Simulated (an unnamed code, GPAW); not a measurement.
# Ballistic transport through a Pt chain with one Ni atom in line, from relaxation to T(E)

How well does a Pt chain with one Ni atom in line conduct once its atoms have relaxed, and how much do cheaper levels lose?

Program: GPAW 26.7.0 and the unnamed code. Level of theory: unnamed-code plane waves; relaxation of the junction with the lead ends held; PAW set soft_1, in the first sound run; inputs show where later runs differ. Results are calculated unless marked as measured.

## (1) The starting structure

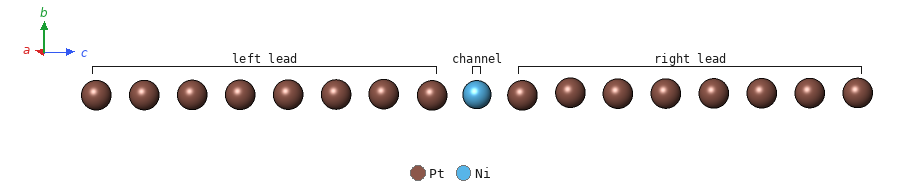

The starting structure, seen from the side, with the c axis across the page (platinum brown, nickel blue).

The cell holds 17 atoms: 16 Pt and 1 Ni. Its edges and angles: a = 9.000 Å, b = 9.000 Å, c = 40.493 Å, α = 90.0°, β = 90.0°, γ = 90.0°. Regions: left lead, 8 atoms (8 Pt); channel, 1 atom (1 Ni); right lead, 8 atoms (8 Pt). Vacuum lies along a and b. The structure is stacked along c, and the current runs across the ab planes.

## (2) Relaxing the atoms

Transmission follows bond lengths closely, so the atoms between the held lead ends are relaxed first, from a slightly shaken start that lets symmetry break.

File input.yaml:

```yaml
crystal:
  lattice:
    - [9.0, 0.0, 0.0]
    - [0.0, 9.0, 0.0]
    - [0.0, 0.0, 40.4934]
  atoms:
    - { symbol: Pt, position: [0.5, 0.5, 0.0296344589] }
    - { symbol: Pt, position: [0.5, 0.5, 0.0889033768] }
    - { symbol: Pt, position: [0.5, 0.5, 0.1481722947] }
    - { symbol: Pt, position: [0.5, 0.5, 0.2074412126] }
    - { symbol: Pt, position: [0.5, 0.5, 0.2667101305] }
    - { symbol: Pt, position: [0.5, 0.5, 0.3259790484] }
    - { symbol: Pt, position: [0.5036708748, 0.5011281043, 0.3848479222] }
    - { symbol: Pt, position: [0.4957991938, 0.4936845958, 0.4445306926] }
    - { symbol: Ni, position: [0.4972981097, 0.4970928135, 0.4998355513], spin: 1.0 }
    - { symbol: Pt, position: [0.4998271799, 0.4924107239, 0.5561685212] }
    - { symbol: Pt, position: [0.493243848, 0.506198747, 0.6151895628] }
    - { symbol: Pt, position: [0.5, 0.5, 0.6740209516] }
    - { symbol: Pt, position: [0.5, 0.5, 0.7332898695] }
    - { symbol: Pt, position: [0.5, 0.5, 0.7925587874] }
    - { symbol: Pt, position: [0.5, 0.5, 0.8518277053] }
    - { symbol: Pt, position: [0.5, 0.5, 0.9110966232] }
    - { symbol: Pt, position: [0.5, 0.5, 0.9703655411] }
magnetization:
  spin_polarized: true
kpoints:
  mp_grid: { grid: [1, 1, 2] }
hamiltonian:
  xc: pbe
  pseudopotentials: { kind: paw, paw: { folder: soft_1 } }
scf:
  occupations: { method: fermi_dirac, width: 0.1 }
relax:
  f_tol: 0.03
  max_steps: 80
  constraints: [{ sites: [0, 1, 2, 3, 4, 5, 11, 12, 13, 14, 15, 16] }]
```

Started as:

```sh
$ dft run input.yaml --threads 4 --pin off --max-ram 8192MiB --backend cpu --events-out ev --progress --plain --runs-dir out
```

Numbers of over 12 decimals in the logs are rounded to 6 here.

Log:

```text
Engine: dft, aarch64-unknown-linux-gnu
Pseudopotentials: kind: paw
Pseudopotential: Pt, paw, valence charge 18, recommended cutoff 420 eV (normal), soft_1/Pt.paw
Pseudopotential: Ni, paw, valence charge 18, recommended cutoff 420 eV (normal), soft_1/Ni.paw
Functional definition: PBE
  parameter kappa = 0.804
  parameter beta = 0.066725
  exchange = pbe_x(kappa = kappa, mu = beta*pi^2/3)
  correlation = pbe_c(beta = beta)
Crystal: 17 atoms, lattice volume = 3279.965 Å³
Basis set: ecut = 420 eV, 64067 PW (Γ), exchange–correlation on 128×128×576 points (8 copies of the dense FFT grid, shifted against one another)
Bands: 185, of which v1, the nominal top of the filled ones, is band 153 counted from 1 (152 counted from 0)
Symmetry: 1 space group operations
Space group: P1 (ITA 1), of the structure as read, at distance tolerance 1.5e-4 Å
Magnetic group: BNS 1.1 (UNI 1), of the structure as read, at distance tolerance 1.5e-4 Å
k-points: 2
Non-local potential: Pt, projectors of the file, l = 0: 3, l = 1: 2, l = 2: 2, l = 3: 1
Non-local potential: Ni, projectors of the file, l = 0: 3, l = 1: 2, l = 2: 3, l = 3: 1
PAW form: soft (Blöchl's): semilocal exchange-correlation on the pseudo side does not see the compensation charge
PAW one-centre angular grid: Pt, 590 points (default); XC on 64 Gauss nodes
PAW one-centre angular grid: Ni, 590 points (default); XC on 64 Gauss nodes
Initial density: superposition of atomic densities (neutral atoms: chi_scale 0, normalization atom)
Starting moments: Σ|m| = 1 μB on 1 of 17 sites
Initial wavefunctions: pseudopotential atomic-orbital guess
Functional: x = pbe(κ = 0.804, μ = 0.219515), c = pbe(β = 0.066725)
SCF iter   1: F=—  HF=-206193.499263 eV  |F-HF|=—  |Δ(HF+E_count)|=         —  Δρ=1.35e-2 (↑1.31e-2 ↓1.35e-2)  dr2=2.56e1  dr2_m=3.31e-2  M=1.053 μB ∫|m|=1.449 μB  β_m=0.30  ethr=3.10e-3  ⟨swp⟩=6.2  Hψ=2668  notcnv=0  defer=5
Mixer restart at iter 1: flushing history
preconditioner: auto → LDOS  [metal: Δε(μ)=0.077 eV  Ē_g=4.325 eV  σ=0.100 eV  W_gap=0.19  n_scr=346 (ndim 8)  ℏωp=8.5 eV  f_vac=0.773  D(μ)=28.47/eV (n_scr^D=104)]
spin=Collinear: LDOS preconditioning applied to the charge; magnetization (m = ρ↑ − ρ↓) channel mixes plain (no charge-response kernel on spin).
SCF iter   2: F=—  HF=-206191.148844 eV  |F-HF|=—  |Δ(HF+E_count)|=    2.35e0  Δρ=8.03e-3 (↑8.03e-3 ↓7.95e-3)  dr2=9.05e0  dr2_m=1.49e-2  M=1.052 μB ∫|m|=1.552 μB  β_m=0.50  ethr=3.10e-3  ⟨swp⟩=2.2  Hψ=1214  notcnv=0  defer=50
SCF iter   3: F=—  HF=-206190.415073 eV  |F-HF|=—  |Δ(HF+E_count)|=   7.34e-1  Δρ=1.48e-3 (↑1.48e-3 ↓1.37e-3)  dr2=2.45e-1  dr2_m=6.54e-3  M=1.127 μB ∫|m|=1.853 μB  β_m=0.64  ethr=2.96e-3  ⟨swp⟩=3.5  Hψ=1280  notcnv=0  defer=50
SCF iter   4: F=—  HF=-206190.603284 eV  |F-HF|=—  |Δ(HF+E_count)|=         —  Δρ=1.34e-3 (↑1.34e-3 ↓5.11e-4)  dr2=6.86e-2  dr2_m=1.36e-2  M=1.092 μB ∫|m|=1.953 μB  β_m=0.64  ethr=8.00e-5  ⟨swp⟩=2.0  Hψ=1486  notcnv=0  defer=50
SCF iter   5: F=—  HF=-206190.599812 eV  |F-HF|=—  |Δ(HF+E_count)|=   3.47e-3  Δρ=1.20e-3 (↑5.12e-4 ↓1.20e-3)  dr2=3.28e-2  dr2_m=1.92e-2  M=1.036 μB ∫|m|=1.954 μB  β_m=0.82  ethr=2.24e-5  ⟨swp⟩=2.0  Hψ=1413  notcnv=0  defer=50
SCF iter   6: F=—  HF=-206190.608982 eV  |F-HF|=—  |Δ(HF+E_count)|=   9.17e-3  Δρ=5.58e-4 (↑5.58e-4 ↓4.30e-4)  dr2=1.89e-2  dr2_m=3.86e-4  M=1.050 μB ∫|m|=2.031 μB  β_m=0.76  ethr=1.07e-5  ⟨swp⟩=2.0  Hψ=1362  notcnv=0  defer=50
SCF iter   7: F=—  HF=-206190.605063 eV  |F-HF|=—  |Δ(HF+E_count)|=   3.92e-3  Δρ=1.09e-4 (↑1.09e-4 ↓1.08e-4)  dr2=1.20e-3  dr2_m=2.44e-4  M=1.031 μB ∫|m|=2.070 μB  β_m=0.65  ethr=6.17e-6  ⟨swp⟩=2.0  Hψ=1360  notcnv=0  defer=50
SCF iter   8: F=—  HF=-206190.605050 eV  |F-HF|=—  |Δ(HF+E_count)|=   1.29e-5  Δρ=5.37e-5 (↑3.69e-5 ↓5.37e-5)  dr2=1.72e-4  dr2_m=4.15e-5  M=1.032 μB ∫|m|=2.073 μB  β_m=0.76  ethr=3.93e-7  ⟨swp⟩=2.2  Hψ=1185  notcnv=0  defer=50
SCF iter   9: F=—  HF=-206190.605137 eV  |F-HF|=—  |Δ(HF+E_count)|=   8.70e-5  Δρ=2.69e-5 (↑2.69e-5 ↓2.58e-5)  dr2=5.93e-5  dr2_m=1.68e-5  M=1.037 μB ∫|m|=2.098 μB  β_m=0.83  ethr=5.62e-8  ⟨swp⟩=2.0  Hψ=1187  notcnv=0  defer=50
SCF iter  10: F=—  HF=-206190.605163 eV  |F-HF|=—  |Δ(HF+E_count)|=   2.56e-5  Δρ=2.33e-5 (↑2.33e-5 ↓1.62e-5)  dr2=1.74e-5  dr2_m=8.74e-6  M=1.039 μB ∫|m|=2.116 μB  β_m=0.85  ethr=1.94e-8  ⟨swp⟩=2.2  Hψ=1165  notcnv=0  defer=50
SCF iter  11: F=—  HF=-206190.605169 eV  |F-HF|=—  |Δ(HF+E_count)|=   6.75e-6  Δρ=1.48e-5 (↑1.48e-5 ↓1.21e-5)  dr2=8.88e-6  dr2_m=4.36e-6  M=1.042 μB ∫|m|=2.136 μB  β_m=0.79  ethr=5.70e-9  ⟨swp⟩=2.0  Hψ=1281  notcnv=0  defer=50
SCF iter  12: F=—  HF=-206190.605170 eV  |F-HF|=—  |Δ(HF+E_count)|=   3.07e-7  Δρ=8.30e-6 (↑4.62e-6 ↓8.30e-6)  dr2=4.37e-6  dr2_m=3.21e-7  M=1.045 μB ∫|m|=2.149 μB  β_m=0.71  ethr=2.90e-9  ⟨swp⟩=2.0  Hψ=1303  notcnv=0  defer=50
SCF iter  13: F=—  HF=-206190.605170 eV  |F-HF|=—  |Δ(HF+E_count)|=   8.48e-8  Δρ=1.52e-5 (↑3.32e-6 ↓1.52e-5)  dr2=1.50e-5  dr2_m=1.16e-6  M=1.045 μB ∫|m|=2.151 μB  β_m=0.72  ethr=1.43e-9  ⟨swp⟩=1.5  Hψ=1941  notcnv=0
SCF iter  14: F=-206190.605170 eV  HF=-206190.605170 eV  |F-HF|=8.23e-8  |Δ(HF+E_count)|=   4.58e-8  Δρ=2.04e-6 (↑8.25e-7 ↓2.04e-6)  dr2=1.66e-7  dr2_m=4.07e-8  M=1.045 μB ∫|m|=2.152 μB  ethr=1.43e-9  ⟨swp⟩=2.0  Hψ=1367  notcnv=0
SCF 1 converged in 14 iterations: F = -206190.605170 eV  dr2 = 1.66e-7
  greatest PAW one-centre occupation: 1.001 electrons in one spin orbital (limit 2), on the Ni atom at site 8 (counted from 0), in its partial waves of l = 1
relax step   1: F+E_penalty+E_count = -206190.60516955 eV  Δ(F+E_penalty+E_count) = +0.000e0 eV  max|allowed force component| = 6.891e-1 eV/Å  Δτ_max = 0.0000 Å  (14 SCF iters, dr2 threshold 2.25e-5 eV, accepted)
Initial density: handed on by an earlier stage of this run
Starting moments: Σ|m| = 1 μB on 1 of 17 sites; this step starts from the density that it was given
Initial wavefunctions: those handed on with the density
iter 1 solved again at ethr=2.43e-5 eV; its pass at ethr=3.10e-3 eV (dr2=7.44e-2 eV) is discarded
SCF iter   1: F=—  HF=-206190.629560 eV  |F-HF|=—  |Δ(HF+E_count)|=         —  Δρ=6.31e-4 (↑6.31e-4 ↓5.68e-4)  dr2=7.32e-2  dr2_m=1.50e-3  M=1.078 μB ∫|m|=2.176 μB  β_m=0.65  ethr=2.43e-5  ⟨swp⟩=1.0  Hψ=1768  notcnv=0  defer=50
preconditioner: auto → LDOS  [metal: Δε(μ)=0.005 eV  Ē_g=4.574 eV  σ=0.100 eV  W_gap=0.01  n_scr=264 (ndim 8)  ℏωp=8.5 eV  f_vac=0.782  D(μ)=31.18/eV (n_scr^D=120)]
spin=Collinear: LDOS preconditioning applied to the charge; magnetization (m = ρ↑ − ρ↓) channel mixes plain (no charge-response kernel on spin).
[...]
relax step   4: F+E_penalty+E_count = -206190.76701916 eV  Δ(F+E_penalty+E_count) = -1.107e-1 eV  max|allowed force component| = 3.939e-1 eV/Å  Δτ_max = 0.2000 Å  (9 SCF iters, dr2 threshold 2.96e-6 eV, accepted)
[...]
relax step   5: F+E_penalty+E_count = -206190.91027321 eV  Δ(F+E_penalty+E_count) = -1.433e-1 eV  max|allowed force component| = 4.470e-1 eV/Å  Δτ_max = 0.2000 Å  (9 SCF iters, dr2 threshold 1.00e-4 eV, accepted)
[...]
relax step   6: F+E_penalty+E_count = -206190.93737026 eV  Δ(F+E_penalty+E_count) = -2.710e-2 eV  max|allowed force component| = 2.893e-1 eV/Å  Δτ_max = 0.1923 Å  (11 SCF iters, dr2 threshold 1.00e-4 eV, accepted)
[...]
relax step   7: F+E_penalty+E_count = -206190.98126721 eV  Δ(F+E_penalty+E_count) = -4.390e-2 eV  max|allowed force component| = 9.007e-2 eV/Å  Δτ_max = 0.1921 Å  (10 SCF iters, dr2 threshold 3.50e-5 eV, accepted)
[...]
relax step   8: F+E_penalty+E_count = -206190.98799923 eV  Δ(F+E_penalty+E_count) = -6.732e-3 eV  max|allowed force component| = 3.711e-2 eV/Å  Δτ_max = 0.1340 Å  (15 SCF iters, accepted)
SCF iter   1: F=—  HF=-206190.984277 eV  |F-HF|=—  |Δ(HF+E_count)|=         —  Δρ=7.37e-4 (↑4.80e-4 ↓7.37e-4)  dr2=7.32e-3  dr2_m=8.41e-3  M=2.922 μB ∫|m|=3.524 μB  β_m=0.65  ethr=2.71e-5  ⟨swp⟩=4.0  Hψ=1721  notcnv=0  defer=50
preconditioner: auto → LDOS  [metal: Δε(μ)=0.014 eV  Ē_g=4.507 eV  σ=0.100 eV  W_gap=0.03  n_scr=248 (ndim 8)  ℏωp=8.5 eV  f_vac=0.779  D(μ)=33.99/eV (n_scr^D=128)]
spin=Collinear: LDOS preconditioning applied to the charge; magnetization (m = ρ↑ − ρ↓) channel mixes plain (no charge-response kernel on spin).
SCF iter   2: F=—  HF=-206190.987878 eV  |F-HF|=—  |Δ(HF+E_count)|=   3.60e-3  Δρ=2.61e-4 (↑1.65e-4 ↓2.61e-4)  dr2=1.35e-3  dr2_m=1.08e-3  M=2.923 μB ∫|m|=3.526 μB  β_m=0.56  ethr=2.39e-6  ⟨swp⟩=2.0  Hψ=1471  notcnv=0  defer=50
SCF iter   3: F=—  HF=-206190.988345 eV  |F-HF|=—  |Δ(HF+E_count)|=   4.67e-4  Δρ=1.02e-4 (↑6.94e-5 ↓1.02e-4)  dr2=1.32e-4  dr2_m=1.78e-4  M=2.925 μB ∫|m|=3.528 μB  β_m=0.64  ethr=4.43e-7  ⟨swp⟩=2.0  Hψ=1357  notcnv=0  defer=50
SCF iter   4: F=—  HF=-206190.988492 eV  |F-HF|=—  |Δ(HF+E_count)|=   1.47e-4  Δρ=1.99e-5 (↑1.99e-5 ↓1.89e-5)  dr2=2.95e-5  dr2_m=2.83e-6  M=2.925 μB ∫|m|=3.529 μB  β_m=0.60  ethr=4.31e-8  ⟨swp⟩=2.0  Hψ=1368  notcnv=0  defer=50
SCF iter   5: F=—  HF=-206190.988504 eV  |F-HF|=—  |Δ(HF+E_count)|=   1.21e-5  Δρ=9.59e-6 (↑7.16e-6 ↓9.59e-6)  dr2=3.21e-6  dr2_m=1.56e-6  M=2.926 μB ∫|m|=3.529 μB  β_m=0.73  ethr=9.63e-9  ⟨swp⟩=2.0  Hψ=1368  notcnv=0  defer=50
SCF iter   6: F=—  HF=-206190.988508 eV  |F-HF|=—  |Δ(HF+E_count)|=   4.31e-6  Δρ=5.68e-6 (↑5.68e-6 ↓4.19e-6)  dr2=9.96e-7  dr2_m=4.49e-7  M=2.926 μB ∫|m|=3.530 μB  β_m=0.87  ethr=1.05e-9  ⟨swp⟩=2.0  Hψ=1367  notcnv=0  defer=50
SCF iter   7: F=—  HF=-206190.988509 eV  |F-HF|=—  |Δ(HF+E_count)|=   8.38e-7  Δρ=2.77e-6 (↑1.57e-6 ↓2.77e-6)  dr2=5.76e-7  dr2_m=6.17e-8  M=2.926 μB ∫|m|=3.531 μB  β_m=0.80  ethr=3.26e-10  ⟨swp⟩=2.0  Hψ=1364  notcnv=0  defer=50
SCF iter   8: F=—  HF=-206190.988509 eV  |F-HF|=—  |Δ(HF+E_count)|=   4.98e-8  Δρ=1.10e-6 (↑8.25e-7 ↓1.10e-6)  dr2=6.77e-8  dr2_m=1.97e-8  M=2.927 μB ∫|m|=3.531 μB  β_m=0.86  ethr=1.88e-10  ⟨swp⟩=2.0  Hψ=1359  notcnv=0  defer=50
SCF iter   9: F=—  HF=-206190.988509 eV  |F-HF|=—  |Δ(HF+E_count)|=   2.28e-8  Δρ=1.51e-6 (↑6.24e-7 ↓1.51e-6)  dr2=1.33e-7  dr2_m=2.64e-8  M=2.927 μB ∫|m|=3.531 μB  β_m=0.90  ethr=2.21e-11  ⟨swp⟩=2.0  Hψ=1290  notcnv=0  defer=50
SCF iter  10: F=-206190.988509 eV  HF=-206190.988509 eV  |F-HF|=9.05e-9  |Δ(HF+E_count)|=   7.13e-9  Δρ=4.13e-7 (↑4.02e-7 ↓4.13e-7)  dr2=1.25e-8  dr2_m=3.12e-9  M=2.927 μB ∫|m|=3.531 μB  ethr=2.21e-11  ⟨swp⟩=2.0  Hψ=2078  notcnv=0
SCF 9 converged in 10 iterations: F = -206190.988509 eV  dr2 = 1.25e-8
relax step   9: F+E_penalty+E_count = -206190.98850928 eV  Δ(F+E_penalty+E_count) = -5.100e-4 eV  max|allowed force component| = 7.166e-3 eV/Å  Δτ_max = 0.0400 Å  (10 SCF iters, accepted)
SCF converged after 10 iterations
Magnetization: 2.9271 μB (154.4636 up, 151.5364 down)
Absolute magnetization: 3.5390 μB (∫|ρ↑−ρ↓|, with the PAW one-centre terms)
Spin contamination: 0.5198 ħ² per cell (⟨S²⟩ above its minimum at these occupations)
Per-site moments (μB) at R_I (Å): [(-0.021242, 0.990000), (0.013705, 0.990000), (0.031013, 0.990000), (-0.011610, 0.990000), (-0.049380, 0.990000), (0.00850032, 0.990000), (0.229839, 1.013243), (0.489639, 0.991248), (1.150041, 0.991012), (0.488692, 0.991012), (0.229589, 1.013389), (0.00861824, 0.990000), (-0.049324, 0.990000), (-0.011728, 0.990000), (0.030963, 0.990000), (0.013806, 0.990000), (-0.021180, 0.990000)]
Free energy (F): -206190.988509 eV
Harris-Foulkes:  -206190.988509 eV  (|F-HF|=9.05e-9)
Internal energy: -206189.837458 eV  (E = F + TS)
E sigma→0 (E₀):  -206190.412984 eV
Entropy (-TS):   -1.151051 eV (-67.709 meV/atom)
Fermi energy:    -3.863924 eV
--- Per-component energies (eV) ---
  E_band       = -10114.647792
  E_kinetic    = 9862.363037
  E_local      = -103666.860496  (includes V_loc(G=0)·N_el)
  E_nonlocal   = 3171.062342
  E_hartree    = 45327.108069
  E_xc         = -3774.699629
  E_vxc        = -4407.118341  (∫ρ·V_xc dr)
  E_paw        = -153420.990156  (= ΣΔE_a)
  E_vpaw       = -5728.323871  (= ΣTr[D̂ρ^β])
  E_aug_tail   = 0.018723  (compensation charges beyond the density's cutoff)
  E_ewald      = -3687.839348
  E_smearing   = -1.151051  (= −TS)
  E_closure    = -0.000000  (closes the sum)
  Σ components = -206190.988509   (vs F -206190.988509, Δ=0.00e0)
--- Forces (eV/Å), atoms counted from 1 ---
  atom   1  Pt     0.00129248    -0.02988782    -0.01428341
  atom   2  Pt    -0.00017144     0.00168082    -0.03725514
  atom   3  Pt    -0.00195607     0.04647586     0.00855714
  atom   4  Pt    -0.00137778     0.03659076     0.10309113
  atom   5  Pt    -0.00066948     0.01300270     0.06843872
  atom   6  Pt     0.00280721    -0.07043112     0.52697078
  atom   7  Pt    -0.00217538     0.00509706     0.00528202
  atom   8  Pt     0.00051664    -0.00216017    -0.00194883
  atom   9  Ni     0.00204869    -0.00629406    -0.00295735
  atom  10  Pt    -0.00000270     0.00716623     0.00680594
  atom  11  Pt     0.00034346     0.00263323    -0.00320270
  atom  12  Pt     0.00335830    -0.07120020    -0.53042725
  atom  13  Pt    -0.00090372     0.01218620    -0.06895915
  atom  14  Pt    -0.00228623     0.03632778    -0.10327596
  atom  15  Pt    -0.00253595     0.04658340    -0.00830524
  atom  16  Pt     0.00008065     0.00197885     0.03721935
  atom  17  Pt     0.00160218    -0.02974013     0.01427119
  max |Σ_I F_I| component: 2.91e-5 eV/Å
--- Relaxed structure (9 steps of the walk, 9 accepted, 0 SCFs on fresh bases) ---
  F+E_penalty+E_count = -206190.98850928 eV   max|allowed force component| = 7.166e-3 eV/Å
  atoms:
    - { symbol: Pt, position: [0.5, 0.5, 0.029634] }
    - { symbol: Pt, position: [0.5, 0.5, 0.0889033768] }
    - { symbol: Pt, position: [0.5, 0.5, 0.1481722947] }
    - { symbol: Pt, position: [0.5, 0.5, 0.2074412126] }
    - { symbol: Pt, position: [0.5, 0.5, 0.2667101305] }
    - { symbol: Pt, position: [0.5, 0.5, 0.325979] }
    - { symbol: Pt, position: [0.497820, 0.553528, 0.385459] }
    - { symbol: Pt, position: [0.501322, 0.464633, 0.443815] }
    - { symbol: Ni, position: [0.497000, 0.549915, 0.500042] }
    - { symbol: Pt, position: [0.501522, 0.463695, 0.556182] }
    - { symbol: Pt, position: [0.496776, 0.552981, 0.614510] }
    - { symbol: Pt, position: [0.5, 0.5, 0.674021] }
    - { symbol: Pt, position: [0.5, 0.5, 0.7332898695] }
    - { symbol: Pt, position: [0.5, 0.5, 0.792559] }
    - { symbol: Pt, position: [0.5, 0.5, 0.8518277053] }
    - { symbol: Pt, position: [0.5, 0.5, 0.911097] }
    - { symbol: Pt, position: [0.5, 0.5, 0.970366] }
```

The job ended after 8.9 min (4 threads of Arm Neoverse V1, shared host; peak memory 6 GiB; 35 min of CPU time).

Relaxation path:

```
step  energy less that of the first step (eV)  largest force component (eV/Å)
   1                                   0.0000                          0.6891
   2                                  -0.0213                          0.2114
   3                                  -0.0511                          0.1774
   4                                  -0.1618                          0.3939
   5                                  -0.3051                          0.4470
   6                                  -0.3322                          0.2893
   7                                  -0.3761                          0.0901
   8                                  -0.3828                          0.0371
   9                                  -0.3833                          0.0072
```

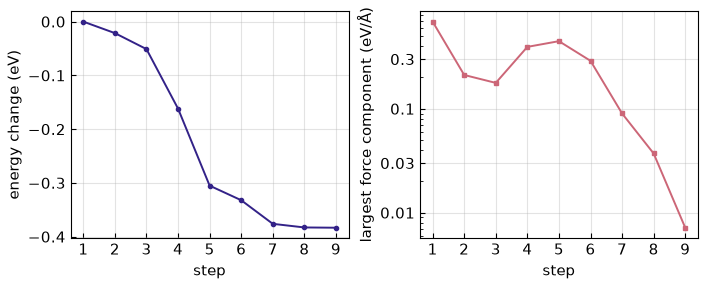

Energy and largest force along the relaxation.

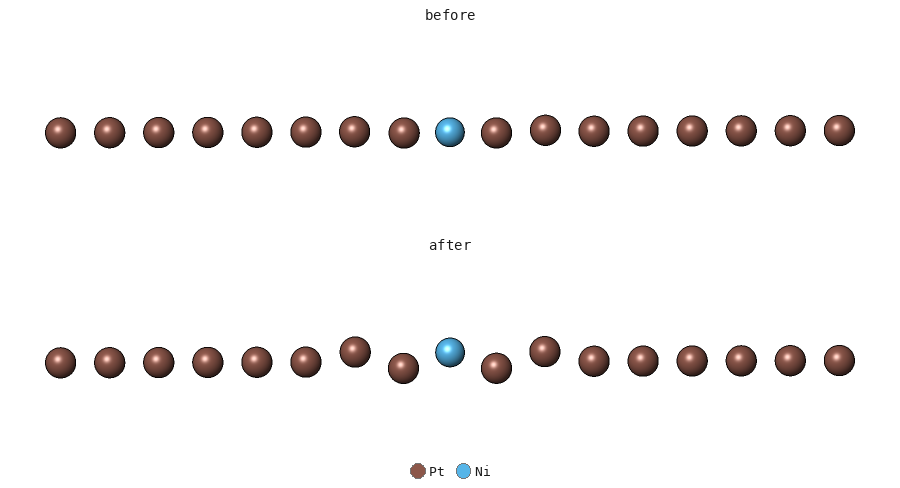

The structure before and after the relaxation, drawn at the same scale.

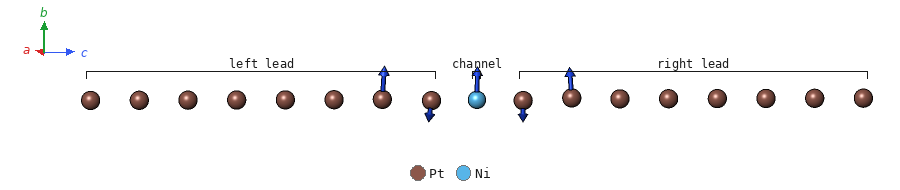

Displacements in the relaxation, exaggerated; the longest in the cell stands for 0.48 Å.

The atoms that moved most (Å):

```
atom      dx      dy      dz  length
 Ni9  -0.003   0.475   0.008   0.475
 Pt7  -0.053   0.472   0.025   0.475
Pt11   0.032   0.421  -0.028   0.423
 Pt8   0.050  -0.261  -0.029   0.268
Pt10   0.015  -0.258   0.001   0.259
```

This step gave:

- free energy: -206190.9885 eV
- smearing term TS: 1.151 eV
- magnetization: 2.927 μB
- absolute magnetization: 3.539 μB
- symmetry operations: 1

Site moment by atom:

```
atom  site moment (μB)
 Pt1             -0.02
 Pt2              0.01
 Pt3              0.03
 Pt4             -0.01
 Pt5             -0.05
 Pt6              0.01
 Pt7              0.23
 Pt8              0.49
 Ni9              1.15
Pt10              0.49
Pt11              0.23
Pt12              0.01
Pt13             -0.05
Pt14             -0.01
Pt15              0.03
Pt16              0.01
Pt17             -0.02
```

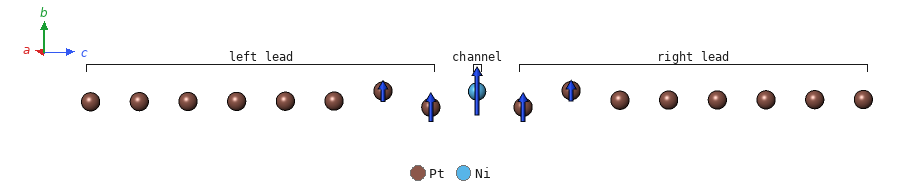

Site moment as arrows, the longest 1.15 μB. Up and down stand for the sign. Arrows give size and sign along the axis of quantisation, drawn up and down the page. Each arrow also spans its atom, so small moments look longer than they are.

The relaxation lowered the energy of the cell by 0.383 eV.

[end of part 1 of 4]

[Logs are printed without paths, hosts, clocks, repeated set-up lines and the standing remarks that a program may print on its own settings, such as how far it seeks lower states.]

[Hosts, paths, dates, database ids (printed as entryN), source tags and the programs' standing remarks are cut or masked in the printed files.]
